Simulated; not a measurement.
# ZnS2: one candidate of a structure search

Where does this trial cell of ZnS2 go when cell and atoms are let free?

Method: DFT PBE, scalar-relativistic, plane waves, PAW.

1 further run of the same task is left out (it didn't finish).

## Step 1: The starting structure

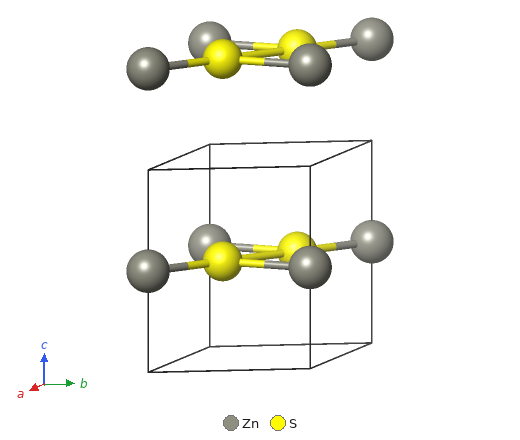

The starting structure, seen slightly off an axis (zinc grey, sulfur yellow). 1×1×2 cells are drawn. Atoms on the faces are drawn again on the opposite ones.

Structure file:

```
Zn S
1.0
     4.04750    0.00000    0.00000
    -2.02375    3.50524    0.00000
     0.00000    0.00000    5.08126
Zn S
1 2
Direct
  0.00000 0.00000 0.50000
  0.33333 0.66667 0.50000
  0.66667 0.33333 0.50000
```

The cell is invented: random cell by space group and Wyckoff sites (P6/mmm, No. 191). Lengths come from tabulated atomic sizes and are only a guess.

## Step 2: A first look at the guess

input.yaml reads:

```yaml
crystal:
  lattice:
    - [4.04750229, 0.0, 0.0]
    - [-2.02375115, 3.50523981, 0.0]
    - [0.0, 0.0, 5.081257]
  atoms:
    - { symbol: Zn, position: [0.0, 0.0, 0.5] }
    - { symbol: S, position: [0.33333333, 0.66666667, 0.5] }
    - { symbol: S, position: [0.66666667, 0.33333333, 0.5] }
basis:
  ecutwfc: 420
kpoints:
  mp_grid: { grid: [6, 6, 4] }
hamiltonian:
  xc: pbe
scf:
  occupations: { method: gaussian, width: 0.1 }
  lower_state_search: "off"
output:
  forces: true
  stress: true
  eigenvalues: true
```

The run is started by

```sh
$ dft run input.yaml --threads 1 --pin off --max-ram 2560MiB --backend cpu --events-out ev --progress --plain --runs-dir out
```

Standard output, cut to the lines that bear on the results:

```text
[...]
SCF converged after 7 iterations
Free energy (F): -5120.815985 eV
[...]
E sigma→0 (E₀):  -5120.811950 eV
Entropy (-TS):   -0.008071 eV (-2.690 meV/atom)
Fermi energy:    4.816598 eV
[...]
--- Forces (eV/Å), atoms counted from 1 ---
  atom   1  Zn     0.00000000     0.00000000     0.00000000
  atom   2  S      0.00000000     0.00000000     0.00000000
  atom   3  S     -0.00000000     0.00000000     0.00000000
[...]
--- Stress (GPa, compression-positive) ---
       29.798709       0.000000      -0.000000
        0.000000      29.798709       0.000000
       -0.000000       0.000000      -0.029677
  P = ⅓ Tr σ = 19.8559 GPa (198.559 kbar)
--- Band table (eV; the first three rows and the last of 21) ---
  k-point 0: bands = ["-12.3075", "-4.3339", "-4.2175", "-4.2175", "-2.7627", "-2.7627", "-2.6584", "-0.4176", "0.4269", "0.4269", "1.9616", "1.9616", "5.4240", "5.9268", "8.0825", "12.1037"]
[...]
```

Wall time 1.8 s (1 thread of Arm Neoverse V1, shared host); peak memory 0.32 GiB.

The probe gives pressure 19.9 GPa, largest force 0.00 eV/Å, gap on this mesh none (metal). A guess like this is first relaxed loosely on the coarse mesh.

## Step 3: Coarse relaxation

Changes to input.yaml since step 2:

```diff
@@ -22 +22,6 @@
   eigenvalues: true
+relax:
+  adjacent_minimum: "off"
+  f_tol: 0.04
+  max_steps: 70
+  cell: { stress_tol: 0.4 }
```

The run is started by

```sh
$ dft run input.yaml --threads 1 --pin off --max-ram 2560MiB --backend cpu --events-out ev --progress --plain --runs-dir out
```

Standard output:

```text
Warning: RAYON_NUM_THREADS=1 ignored (pool sized by the plan → 1); use --threads N
Engine: dft, aarch64-unknown-linux-gnu
Pseudopotentials: kind: paw
Pseudopotential: Zn, paw, valence charge 12, recommended cutoff 420 eV (normal), Zn.paw
Pseudopotential: S, paw, valence charge 6, recommended cutoff 420 eV (normal), S.paw
Functional definition: PBE
  parameter kappa = 0.804
  parameter beta = 0.06672455060314922
  exchange = pbe_x(kappa = kappa, mu = beta*pi^2/3)
  correlation = pbe_c(beta = beta)
Crystal: 3 atoms, lattice volume = 72.090 Å³
Basis set: ecut = 420 eV, 1397 PW (Γ), exchange–correlation on 60×60×72 points (8 copies of the dense FFT grid, shifted against one another)
Bands: 16, of which v1, the nominal top of the filled ones, is band 12 counted from 1 (11 counted from 0)
Symmetry: 24 space group operations
Space group: P6/mmm (ITA 191), of the structure as read, at distance tolerance 4.2e-5 Å
k-points: 21 of 144
Non-local potential: Zn, projectors of the file, l = 0: 2, l = 1: 2, l = 2: 3, l = 3: 1
Non-local potential: S, projectors of the file, l = 0: 2, l = 1: 2, l = 2: 2
PAW form: soft (Blöchl's): semilocal exchange-correlation on the pseudo side does not see the compensation charge
PAW one-centre angular grid: Zn, 590 points (default); XC on 64 Gauss nodes
PAW one-centre angular grid: S, 110 points (default); XC on 64 Gauss nodes
Initial density: superposition of atomic densities (neutral atoms: chi_scale 0, normalization atom), corrected by the library's trained network
Initial wavefunctions: pseudopotential atomic-orbital guess
Functional: x = pbe(κ = 0.804, μ = 0.2195149727645171), c = pbe(β = 0.06672455060314922)
SCF iter   1: F=—  HF=-5120.816379 eV  |F-HF|=—  |Δ(HF+E_count)|=         —  Δρ=3.88e-3  dr2=7.37e-3  ethr=1.77e-3  ⟨swp⟩=6.7  Hψ=2082  notcnv=0
preconditioner: auto → LDOS  [metal: Δε(μ)=0.059 eV  Ē_g=10.900 eV  σ=0.100 eV  W_gap=0.30  n_scr=20 (ndim 8)  ℏωp=21.4 eV  f_vac=0.294  D(μ)=1.61/eV (n_scr^D=8)  β→1.0]
SCF iter   2: F=—  HF=-5120.819692 eV  |F-HF|=—  |Δ(HF+E_count)|=   3.31e-3  Δρ=4.45e-3  dr2=8.86e-3  ethr=3.07e-5  ⟨swp⟩=2.0  Hψ=799  notcnv=0  defer=1
SCF iter   3: F=—  HF=-5120.817516 eV  |F-HF|=—  |Δ(HF+E_count)|=   2.18e-3  Δρ=2.55e-3  dr2=3.06e-3  ethr=3.07e-5  ⟨swp⟩=2.0  Hψ=600  notcnv=0  defer=1
SCF iter   4: F=—  HF=-5120.816092 eV  |F-HF|=—  |Δ(HF+E_count)|=   1.42e-3  Δρ=8.58e-4  dr2=3.44e-4  ethr=1.27e-5  ⟨swp⟩=2.0  Hψ=634  notcnv=0  defer=1
SCF iter   5: F=—  HF=-5120.815937 eV  |F-HF|=—  |Δ(HF+E_count)|=   1.54e-4  Δρ=1.89e-4  dr2=1.61e-5  ethr=1.43e-6  ⟨swp⟩=2.1  Hψ=494  notcnv=0  defer=1
SCF iter   6: F=—  HF=-5120.815985 eV  |F-HF|=—  |Δ(HF+E_count)|=   4.80e-5  Δρ=1.73e-5  dr2=1.84e-7  ethr=6.71e-8  ⟨swp⟩=2.0  Hψ=535  notcnv=0  defer=1
SCF iter   7: F=-5120.815985 eV  HF=-5120.815985 eV  |F-HF|=1.34e-9  |Δ(HF+E_count)|=   6.61e-8  Δρ=2.08e-6  dr2=1.84e-9  ethr=4.17e-10  ⟨swp⟩=7.1  Hψ=1789  notcnv=0
SCF 1 converged in 7 iterations: F = -5120.815985 eV  dr2 = 1.84e-9
relax step   1: F+E_penalty+E_count = -5120.81598537 eV  Δ(F+E_penalty+E_count) = +0.000e0 eV  max|allowed force component| = 1.049e-16 eV/Å  Δτ_max = 0.0000 Å  P = +19.856 GPa  Ω = 72.090 Å³  (7 SCF iters, dr2 threshold 1.00e-7 eV, accepted)
Crystal: 3 atoms, lattice volume = 78.553 Å³
Basis set: ecut = 420 eV, 1499 PW (Γ), exchange–correlation on 60×60×72 points (8 copies of the dense FFT grid, shifted against one another)
Initial density: handed on by an earlier stage of this run
Initial wavefunctions: those handed on with the density
iter 1 solved again at ethr=1.34e-4 eV; its pass at ethr=3.10e-3 eV (dr2=3.22e-2 eV) is discarded
SCF iter   1: F=—  HF=-5121.669841 eV  |F-HF|=—  |Δ(HF+E_count)|=         —  Δρ=5.18e-3  dr2=3.26e-2  ethr=1.34e-4  ⟨swp⟩=1.5  Hψ=2421  notcnv=0
preconditioner: auto → LDOS  [metal: Δε(μ)=0.065 eV  Ē_g=10.346 eV  σ=0.100 eV  W_gap=0.32  n_scr=20 (ndim 8)  ℏωp=20.5 eV  f_vac=0.303  D(μ)=1.56/eV (n_scr^D=8)  β→1.0]
SCF iter   2: F=—  HF=-5121.661840 eV  |F-HF|=—  |Δ(HF+E_count)|=   8.00e-3  Δρ=4.30e-3  dr2=1.40e-2  ethr=1.34e-4  ⟨swp⟩=2.0  Hψ=671  notcnv=0
SCF iter   3: F=—  HF=-5121.660448 eV  |F-HF|=—  |Δ(HF+E_count)|=   1.39e-3  Δρ=3.64e-3  dr2=6.78e-3  ethr=5.85e-5  ⟨swp⟩=2.0  Hψ=774  notcnv=0
SCF iter   4: F=—  HF=-5121.657786 eV  |F-HF|=—  |Δ(HF+E_count)|=   2.66e-3  Δρ=1.12e-3  dr2=8.66e-4  ethr=2.83e-5  ⟨swp⟩=2.0  Hψ=463  notcnv=0
SCF iter   5: F=—  HF=-5121.657544 eV  |F-HF|=—  |Δ(HF+E_count)|=   2.42e-4  Δρ=2.37e-4  dr2=2.87e-5  ethr=3.61e-6  ⟨swp⟩=2.0  Hψ=525  notcnv=0
SCF iter   6: F=—  HF=-5121.657549 eV  |F-HF|=—  |Δ(HF+E_count)|=   5.45e-6  Δρ=2.53e-5  dr2=4.89e-7  ethr=1.20e-7  ⟨swp⟩=2.0  Hψ=551  notcnv=0
SCF iter   7: F=-5121.657550 eV  HF=-5121.657550 eV  |F-HF|=7.82e-9  |Δ(HF+E_count)|=   6.95e-7  Δρ=2.48e-6  dr2=4.21e-9  ethr=1.25e-9  ⟨swp⟩=7.2  Hψ=1813  notcnv=0
SCF 2 converged in 7 iterations: F = -5121.657550 eV  dr2 = 4.21e-9
relax step   2: F+E_penalty+E_count = -5121.65755005 eV  Δ(F+E_penalty+E_count) = -8.416e-1 eV  max|allowed force component| = 1.203e-16 eV/Å  Δτ_max = 0.0000 Å  P = +8.653 GPa  Ω = 78.553 Å³  energy of the carried Pulay correction = -1.855e-3 eV  (7 SCF iters, dr2 threshold 3.00e-7 eV, accepted)
Crystal: 3 atoms, lattice volume = 84.210 Å³
Basis set: ecut = 420 eV, 1667 PW (Γ), exchange–correlation on 60×60×72 points (8 copies of the dense FFT grid, shifted against one another)
iter 1 solved again at ethr=5.58e-5 eV; its pass at ethr=3.10e-3 eV (dr2=1.34e-2 eV) is discarded
SCF iter   1: F=—  HF=-5121.942780 eV  |F-HF|=—  |Δ(HF+E_count)|=         —  Δρ=3.16e-3  dr2=1.35e-2  ethr=5.58e-5  ⟨swp⟩=2.1  Hψ=2523  notcnv=0
preconditioner: auto → LDOS  [metal: Δε(μ)=0.067 eV  Ē_g=9.965 eV  σ=0.100 eV  W_gap=0.33  n_scr=20 (ndim 8)  ℏωp=19.8 eV  f_vac=0.298  D(μ)=1.55/eV (n_scr^D=8)  β→1.0]
SCF iter   2: F=—  HF=-5121.938282 eV  |F-HF|=—  |Δ(HF+E_count)|=   4.50e-3  Δρ=1.77e-3  dr2=2.97e-3  ethr=5.58e-5  ⟨swp⟩=2.0  Hψ=642  notcnv=0
SCF iter   3: F=—  HF=-5121.938464 eV  |F-HF|=—  |Δ(HF+E_count)|=   1.81e-4  Δρ=1.69e-3  dr2=1.89e-3  ethr=1.24e-5  ⟨swp⟩=2.0  Hψ=594  notcnv=0
SCF iter   4: F=—  HF=-5121.937762 eV  |F-HF|=—  |Δ(HF+E_count)|=   7.02e-4  Δρ=3.53e-4  dr2=1.76e-4  ethr=7.86e-6  ⟨swp⟩=2.0  Hψ=629  notcnv=0
SCF iter   5: F=—  HF=-5121.937732 eV  |F-HF|=—  |Δ(HF+E_count)|=   3.04e-5  Δρ=1.18e-4  dr2=1.17e-5  ethr=7.31e-7  ⟨swp⟩=2.4  Hψ=500  notcnv=0
SCF iter   6: F=—  HF=-5121.937732 eV  |F-HF|=—  |Δ(HF+E_count)|=   5.07e-7  Δρ=1.91e-5  dr2=3.04e-7  ethr=4.87e-8  ⟨swp⟩=2.0  Hψ=561  notcnv=0
SCF iter   7: F=-5121.937732 eV  HF=-5121.937732 eV  |F-HF|=8.44e-9  |Δ(HF+E_count)|=   3.39e-7  Δρ=4.40e-6  dr2=1.72e-8  ethr=1.25e-9  ⟨swp⟩=6.5  Hψ=1669  notcnv=0
SCF 3 converged in 7 iterations: F = -5121.937732 eV  dr2 = 1.72e-8
relax step   3: F+E_penalty+E_count = -5121.93773241 eV  Δ(F+E_penalty+E_count) = -2.802e-1 eV  max|allowed force component| = 8.384e-17 eV/Å  Δτ_max = 0.0000 Å  P = +2.435 GPa  Ω = 84.210 Å³  energy of the carried Pulay correction = -3.357e-3 eV  (7 SCF iters, dr2 threshold 3.00e-7 eV, accepted)
Crystal: 3 atoms, lattice volume = 88.159 Å³
Basis set: ecut = 420 eV, 1763 PW (Γ), exchange–correlation on 60×60×72 points (8 copies of the dense FFT grid, shifted against one another)
iter 1 solved again at ethr=1.26e-5 eV; its pass at ethr=3.10e-3 eV (dr2=3.01e-3 eV) is discarded
SCF iter   1: F=—  HF=-5121.970247 eV  |F-HF|=—  |Δ(HF+E_count)|=         —  Δρ=1.43e-3  dr2=3.11e-3  ethr=1.26e-5  ⟨swp⟩=2.0  Hψ=2455  notcnv=0
preconditioner: auto → LDOS  [metal: Δε(μ)=0.065 eV  Ē_g=9.761 eV  σ=0.100 eV  W_gap=0.32  n_scr=20 (ndim 8)  ℏωp=19.4 eV  f_vac=0.297  D(μ)=1.57/eV (n_scr^D=8)  β→1.0]
SCF iter   2: F=—  HF=-5121.969108 eV  |F-HF|=—  |Δ(HF+E_count)|=   1.14e-3  Δρ=7.75e-4  dr2=3.47e-4  ethr=1.26e-5  ⟨swp⟩=2.0  Hψ=587  notcnv=0
SCF iter   3: F=—  HF=-5121.969148 eV  |F-HF|=—  |Δ(HF+E_count)|=   3.97e-5  Δρ=3.89e-4  dr2=8.29e-5  ethr=1.45e-6  ⟨swp⟩=2.0  Hψ=587  notcnv=0
SCF iter   4: F=—  HF=-5121.969166 eV  |F-HF|=—  |Δ(HF+E_count)|=   1.83e-5  Δρ=2.02e-4  dr2=3.93e-5  ethr=3.45e-7  ⟨swp⟩=3.0  Hψ=693  notcnv=0
SCF iter   5: F=—  HF=-5121.969152 eV  |F-HF|=—  |Δ(HF+E_count)|=   1.36e-5  Δρ=5.53e-5  dr2=2.68e-6  ethr=1.64e-7  ⟨swp⟩=2.3  Hψ=523  notcnv=0
SCF iter   6: F=-5121.969152 eV  HF=-5121.969152 eV  |F-HF|=8.30e-8  |Δ(HF+E_count)|=   6.39e-7  Δρ=1.36e-5  dr2=2.07e-7  ethr=1.25e-9  ⟨swp⟩=3.8  Hψ=1717  notcnv=0
SCF 4 converged in 6 iterations: F = -5121.969152 eV  dr2 = 2.07e-7
relax step   4: F+E_penalty+E_count = -5121.96915172 eV  Δ(F+E_penalty+E_count) = -3.142e-2 eV  max|allowed force component| = 2.591e-16 eV/Å  Δτ_max = 0.0000 Å  P = -0.326 GPa  Ω = 88.159 Å³  energy of the carried Pulay correction = -4.330e-3 eV  (6 SCF iters, dr2 threshold 3.00e-7 eV, accepted)
Crystal: 3 atoms, lattice volume = 88.053 Å³
iter 1 solved again at ethr=4.79e-7 eV; its pass at ethr=3.10e-3 eV (dr2=1.15e-4 eV) is discarded
SCF iter   1: F=—  HF=-5121.969983 eV  |F-HF|=—  |Δ(HF+E_count)|=         —  Δρ=3.30e-4  dr2=1.24e-4  ethr=4.79e-7  ⟨swp⟩=3.0  Hψ=2339  notcnv=0
preconditioner: auto → LDOS  [metal: Δε(μ)=0.061 eV  Ē_g=9.808 eV  σ=0.100 eV  W_gap=0.31  n_scr=20 (ndim 8)  ℏωp=19.4 eV  f_vac=0.294  D(μ)=1.60/eV (n_scr^D=8)  β→1.0]
SCF iter   2: F=—  HF=-5121.970012 eV  |F-HF|=—  |Δ(HF+E_count)|=   2.92e-5  Δρ=2.71e-4  dr2=7.52e-5  ethr=4.79e-7  ⟨swp⟩=2.0  Hψ=588  notcnv=0
SCF iter   3: F=—  HF=-5121.969997 eV  |F-HF|=—  |Δ(HF+E_count)|=   1.47e-5  Δρ=1.87e-4  dr2=2.08e-5  ethr=3.13e-7  ⟨swp⟩=2.5  Hψ=634  notcnv=0
SCF iter   4: F=—  HF=-5121.969989 eV  |F-HF|=—  |Δ(HF+E_count)|=   8.03e-6  Δρ=4.19e-5  dr2=1.76e-6  ethr=8.68e-8  ⟨swp⟩=2.0  Hψ=466  notcnv=0
SCF iter   5: F=-5121.969989 eV  HF=-5121.969989 eV  |F-HF|=1.62e-8  |Δ(HF+E_count)|=   1.89e-7  Δρ=9.60e-6  dr2=6.84e-8  ethr=1.25e-9  ⟨swp⟩=3.7  Hψ=1528  notcnv=0
SCF 5 converged in 5 iterations: F = -5121.969989 eV  dr2 = 6.84e-8
relax step   5: F+E_penalty+E_count = -5121.96998887 eV  Δ(F+E_penalty+E_count) = -8.372e-4 eV  max|allowed force component| = 1.634e-16 eV/Å  Δτ_max = 0.0000 Å  P = +0.006 GPa  Ω = 88.053 Å³  energy of the carried Pulay correction = -4.291e-3 eV  (5 SCF iters, dr2 threshold 3.00e-7 eV, accepted)
Initial wavefunctions: pseudopotential atomic-orbital guess (no wavefunctions were taken with the density)
iter 1 solved again at ethr=3.10e-7 eV; its pass at ethr=3.10e-3 eV (dr2=7.43e-5 eV) is discarded
SCF iter   1: F=—  HF=-5121.965198 eV  |F-HF|=—  |Δ(HF+E_count)|=         —  Δρ=1.12e-3  dr2=5.10e-5  ethr=3.10e-7  ⟨swp⟩=3.1  Hψ=2837  notcnv=0
preconditioner: auto → LDOS  [metal: Δε(μ)=0.062 eV  Ē_g=9.784 eV  σ=0.100 eV  W_gap=0.31  n_scr=20 (ndim 8)  ℏωp=19.4 eV  f_vac=0.296  D(μ)=1.59/eV (n_scr^D=8)  β→1.0]
SCF iter   2: F=—  HF=-5121.976063 eV  |F-HF|=—  |Δ(HF+E_count)|=   1.09e-2  Δρ=8.92e-5  dr2=2.34e-5  ethr=2.13e-7  ⟨swp⟩=3.0  Hψ=717  notcnv=0
SCF iter   3: F=—  HF=-5121.976034 eV  |F-HF|=—  |Δ(HF+E_count)|=   2.86e-5  Δρ=6.17e-5  dr2=3.10e-6  ethr=9.74e-8  ⟨swp⟩=2.8  Hψ=572  notcnv=0
SCF iter   4: F=—  HF=-5121.976077 eV  |F-HF|=—  |Δ(HF+E_count)|=   4.31e-5  Δρ=8.07e-5  dr2=4.46e-6  ethr=1.29e-8  ⟨swp⟩=2.0  Hψ=542  notcnv=0
SCF iter   5: F=—  HF=-5121.976072 eV  |F-HF|=—  |Δ(HF+E_count)|=   5.50e-6  Δρ=1.36e-5  dr2=7.86e-8  ethr=1.29e-8  ⟨swp⟩=2.0  Hψ=535  notcnv=0
SCF iter   6: F=—  HF=-5121.976074 eV  |F-HF|=—  |Δ(HF+E_count)|=   1.94e-6  Δρ=2.86e-6  dr2=3.46e-9  ethr=3.27e-10  ⟨swp⟩=2.1  Hψ=542  notcnv=0
SCF iter   7: F=-5121.976074 eV  HF=-5121.976074 eV  |F-HF|=2.36e-10  |Δ(HF+E_count)|=   8.93e-8  Δρ=4.72e-7  dr2=1.99e-10  ethr=8.00e-12  ⟨swp⟩=4.6  Hψ=1264  notcnv=0
SCF 6 converged in 7 iterations: F = -5121.976074 eV  dr2 = 1.99e-10
relax step   6: F+E_penalty+E_count = -5121.97607367 eV  Δ(F+E_penalty+E_count) = -6.085e-3 eV  max|allowed force component| = 1.449e-16 eV/Å  Δτ_max = 0.0000 Å  P = +0.072 GPa  Ω = 88.053 Å³  stress off target by 9.01e-2 GPa  SCF on the basis re-selected at this cell (its energy is not comparable with the rows above)  (7 SCF iters)
basis re-selected at this cell: Δ(F+E_penalty+E_count) = -6.085e-3 eV, ΔP = +0.066 GPa vs the last step (what re-selecting the basis moved, of the pressure what is left beyond the Pulay correction that the steps carried, after the strain that the cell walked since its last selection, with what the two solves' SCF thresholds leave and, on support functions, any second-order correction that the steps lacked; it is no measure of the basis error at this ecutwfc). This SCF's stress stands 9.01e-2 GPa from its target on what of the cell is left free (relax.cell.stress_tol is 4.00e-1 GPa) and its largest allowed force component is 1.45e-16 eV/Å (relax.f_tol is 4.00e-2 eV/Å): within both
SCF converged after 7 iterations
Free energy (F): -5121.976074 eV
Harris-Foulkes:  -5121.976074 eV  (|F-HF|=2.36e-10)
Internal energy: -5121.968093 eV  (E = F + TS)
E sigma→0 (E₀):  -5121.972083 eV
Entropy (-TS):   -0.007981 eV (-2.660 meV/atom)
Fermi energy:    2.649319 eV
--- Per-component energies (eV) ---
  E_band       = -87.697612
  E_kinetic    = 339.414604
  E_local      = -2939.959311  (includes V_loc(G=0)·N_el)
  E_nonlocal   = 673.812696
  E_hartree    = 1235.368070
  E_xc         = -328.408448
  E_vxc        = -222.755944  (∫ρ·V_xc dr)
  E_paw        = -3029.473638  (= ΣΔE_a)
  E_vpaw       = -408.945215  (= ΣTr[D̂ρ^β])
  E_aug_tail   = -0.000371  (compensation charges beyond the density's cutoff)
  E_ewald      = -1072.721697
  E_smearing   = -0.007981  (= −TS)
  E_closure    = -0.000000  (closes the sum)
  Σ components = -5121.976074   (vs F -5121.976074, Δ=0.00e0)
--- Forces (eV/Å), atoms counted from 1 ---
  atom   1  Zn     0.00000000    -0.00000000     0.00000000
  atom   2  S     -0.00000000    -0.00000000     0.00000000
  atom   3  S      0.00000000     0.00000000    -0.00000000
  max |Σ_I F_I| component: 1.85e-17 eV/Å
--- Stress (GPa, compression-positive) ---
        0.090099       0.000000       0.000000
        0.000000       0.090099       0.000000
        0.000000       0.000000       0.034997
  P = ⅓ Tr σ = 0.0717 GPa (0.717 kbar)
--- Band table (eV; the first three rows and the last of 21) ---
  k-point 0: bands = ["-12.1729", "-7.1533", "-4.9328", "-4.9328", "-4.3438", "-4.3438", "-4.3050", "-1.1565", "-1.1565", "-0.8834", "0.7415", "0.7415", "2.8329", "3.0218", "6.6446", "9.2670"]
  k-point 1: bands = ["-12.1668", "-7.1499", "-4.9321", "-4.9321", "-4.3445", "-4.3445", "-4.2990", "-1.1521", "-1.1521", "-1.0663", "0.7509", "0.7509", "2.9721", "2.9768", "7.0754", "9.3759"]
  k-point 2: bands = ["-12.1606", "-7.1465", "-4.9313", "-4.9313", "-4.3452", "-4.3452", "-4.2928", "-1.2321", "-1.1477", "-1.1477", "0.7603", "0.7603", "2.9233", "3.1071", "7.3280", "10.7338"]
  k-point 20: bands = ["-10.2543", "-10.2543", "-5.1512", "-4.3916", "-4.3916", "-4.3675", "-4.3675", "-3.7718", "0.7710", "0.7710", "0.9517", "0.9517", "3.9147", "5.0003", "5.2647", "10.9101"]
--- Relaxed structure (5 steps of the walk, 5 accepted, 1 SCFs on fresh bases) ---
  F+E_penalty+E_count = -5121.97607367 eV   max|allowed force component| = 1.449e-16 eV/Å   (the final SCF, on the basis selected at the relaxed cell)
  cell:  # Å, volume = 88.0532 Å³
    - [4.45370337846, 3.1764612217288435e-9, 2.0017586639349626e-33]
    - [-2.226851691980896, 3.8570202650787095, -9.958104038026994e-34]
    - [2.5130190145432305e-33, 7.34800881445389e-36, 5.125919500741583]
  atoms:
    - { symbol: Zn, position: [2.792620474038998e-34, 1.4613661109878787e-34, 0.5] }
    - { symbol: S, position: [0.3333333333333333, 0.6666666666666666, 0.5] }
    - { symbol: S, position: [0.6666666666666666, 0.33333333333333337, 0.5] }
```

Wall time 12 s (1 thread of Arm Neoverse V1, shared host); peak memory 0.34 GiB.

The steps of the relaxation:

| step | energy from step 1 (eV/cell) | largest force component (eV/Å) | pressure (GPa) | volume (Å³) |
| --- | --- | --- | --- | --- |
| 1 | 0.0000 | 0.0000 | 19.86 | 72.09 |
| 2 | -0.8416 | 0.0000 | 8.65 | 78.55 |
| 3 | -1.1217 | 0.0000 | 2.43 | 84.21 |
| 4 | -1.1532 | 0.0000 | -0.33 | 88.16 |
| 5 | -1.1540 | 0.0000 | 0.01 | 88.05 |
| 6 | -1.1601 | 0.0000 | 0.07 | 88.05 |

Step 1 is the start. Step 6 repeats the geometry before it on a plane-wave basis chosen anew for that cell, so its energy need not be comparable with the rows above.

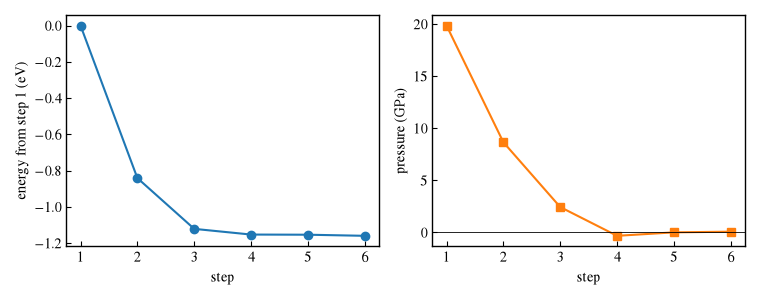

Energy and pressure along the relaxation.

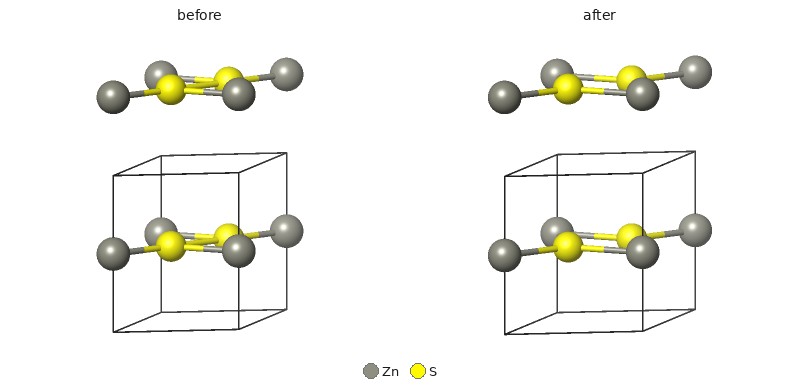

Before and after, at one scale.

|  | before | after | change |
| --- | --- | --- | --- |
| a (Å) | 4.048 | 4.454 | +10.0 % |
| b (Å) | 4.048 | 4.454 | +10.0 % |
| c (Å) | 5.081 | 5.126 | +0.9 % |
| volume (Å³/atom) | 24.03 | 29.35 | +22.1 % |
| shortest distance (Å) | 2.337 | 2.571 | +10.0 % |
| space group (0.01 Å) | P6/mmm | P6/mmm | same |

The end holds layers, chains or molecules that no bond joins, and this functional has no dispersion term, so the space between them comes out too large.

Forces and stress were held to the start's 24 operations: a distortion of lower symmetry was not tested.

(Continued in part 2 of 3.)
